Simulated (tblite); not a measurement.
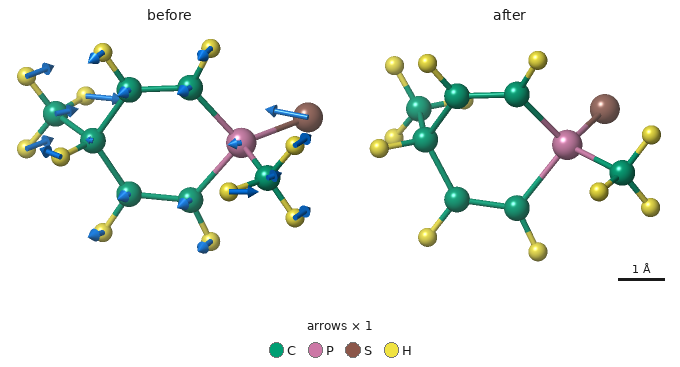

The structure of C$_{7}$H$_{11}$PS before (left) and after (right) a relaxation, at one scale. The blue arrows give the displacements, at their true length.

Style: ball-and-stick. Shown at a tilt.

All numbers below come from tblite 0.8.0, GFN2-xTB geometry optimisation, gas phase. 

### What changed between the two?

The energy falls by 4.28 kcal/mol in 94 geometry steps. The atom that moves furthest after the best rigid fit is the S atom (1.02 Å). By element the largest moves are S 1.02 Å, H 0.85 Å, C 0.57 Å, P 0.32 Å. Some distances before and after: C–P 1.762 → 1.802 Å, C–C 1.351 → 1.327 Å, C–P 1.814 → 1.834 Å, C–C 1.516 → 1.498 Å. Bond angles that change, for instance: C–P–C 100.3° → 105.6°, S–P–C 119.5° → 114.7°, P–C–C 125.4° → 120.7°. Groups turn about C–C by about 25°, C–P by about 25°, C–P by about 25°. The run took 0.66 s on 1 thread of Arm Neoverse V2 (shared host).
